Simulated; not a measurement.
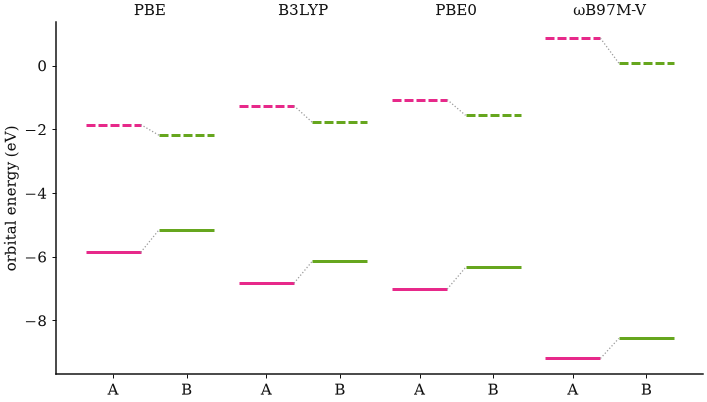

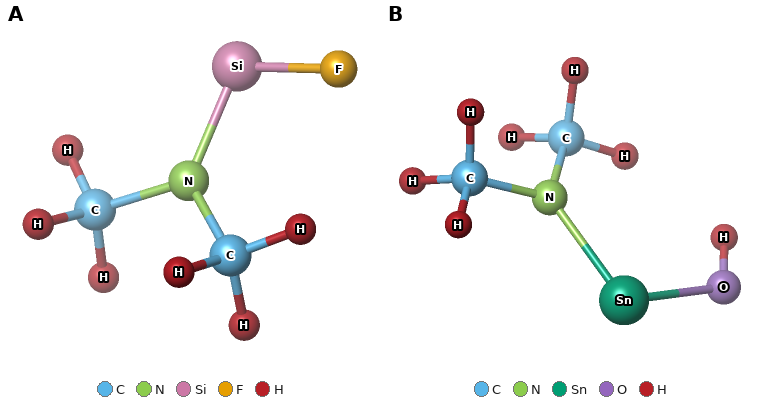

One change: A, C₂H₆FNSi (SMILES CN(C)[Si]F), becomes B, C₂H₇NOSn (SMILES C[N](C)[Sn][OH]). SiF (bound through Si) on N is replaced by SnHO (bound through Sn). HOMO (solid) and LUMO (dashed) computed in def2-TZVPP at PBE0-D4/def2-TZVP geometries, both minima by their frequencies, gas phase. Empty levels above zero depend strongly on the basis.

**What does the change do to HOMO and LUMO?**

PBE: the HOMO rises by 0.71 eV, the LUMO falls by 0.34 eV, and the separation goes from 4.01 to 2.96 eV. B3LYP: the HOMO rises by 0.69 eV, the LUMO falls by 0.52 eV, and the separation goes from 5.57 to 4.36 eV. PBE0: the HOMO rises by 0.68 eV, the LUMO falls by 0.50 eV, and the separation goes from 5.95 to 4.77 eV. ωB97M-V: the HOMO rises by 0.63 eV, the LUMO falls by 0.78 eV, and the separation goes from 10.05 to 8.64 eV.

**Do the functionals agree on the effect?**

They agree on the direction for both levels; the HOMO shift lies between 0.63 and 0.71 eV and the LUMO shift between −0.78 and −0.34 eV, while the separations themselves differ by up to 6.0 eV between functionals.

Known limits of this run: core potentials past krypton; spin-orbit coupling is left out, and with Sn it can shift these values; one conformer of each flexible molecule.
